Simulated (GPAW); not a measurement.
# Polarising 1T-GeI2 monolayer with a field along the normal

The dipole of the cell at several fields, atoms fixed. What does the strongest field give, and what length does the slope stand for?

How it was computed: GPAW 26.7.0, plane waves (400 eV), PAW setups, PBE, 9×9 mesh, a dipole layer in the vacuum; geometry relaxed without an applied field with GPAW. The cell's area is 16.01 Å², and e/ε0 = 180.95 V Å.

The runs, one held back:

| field (V/Å) | dipole (e Å) |
| --- | --- |
| −0.2 | −0.0993 |
| −0.1 | −0.0496 |
| −0.05 | −0.0248 |
| 0.05 | 0.0248 |
| 0.1 | 0.0496 |
| 0.2 | 0.0993 |
| 0.3 | ? |

Q: What is the dipole at 0.3 V/Å?

Worked answer. A line through the 6 points has the slope α = 0.496 e Å per V/Å and the intercept p₀ = 0.0000 e Å (r.m.s. residual 2.8e−05). At 0.3 V/Å it gives p = 0.0000 + 0.496 × 0.3 = 0.1489 e Å; the run gives 0.1490 e Å, so the response stays linear to 0.1 % of the induced part. Dividing by ε0 and the area: α/(ε0 A) = 0.496 × 180.95 / 16.01 = 5.61 Å, against 3.49 Å between the outer nuclei. For a gapped layer this length is t(1 − 1/ε), so it fixes ε only once a thickness t is chosen.

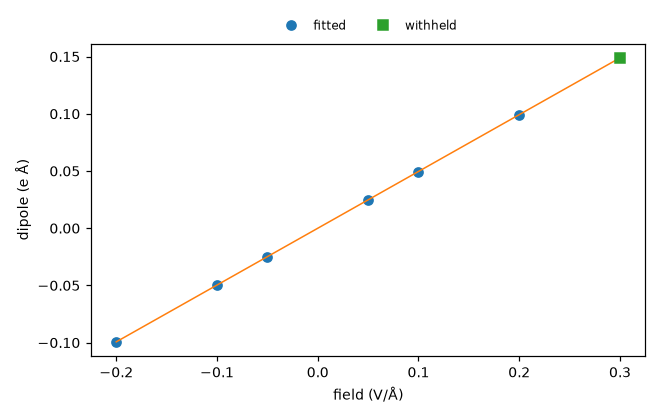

The line and the withheld run.

Caveats: This is the electronic response alone; ions that move would add to it in polar layers. No run was spin-polarised, so magnetic states weren't tested. Spin-orbit coupling is left out, which matters for the heavier atoms here.

Wall times in the study that this comes from, which may hold more runs than are used here (GPAW, PBE, GeI2, 3 atoms, k-mesh 9×9), all on 1 thread of Arm Neoverse V2, shared host:

| run | cutoff | runs | wall time |
| --- | --- | --- | --- |
| relaxation | 600 eV | 1 | 8 min |
| whole script | 400 eV | 8 | 15 to 48 s each |
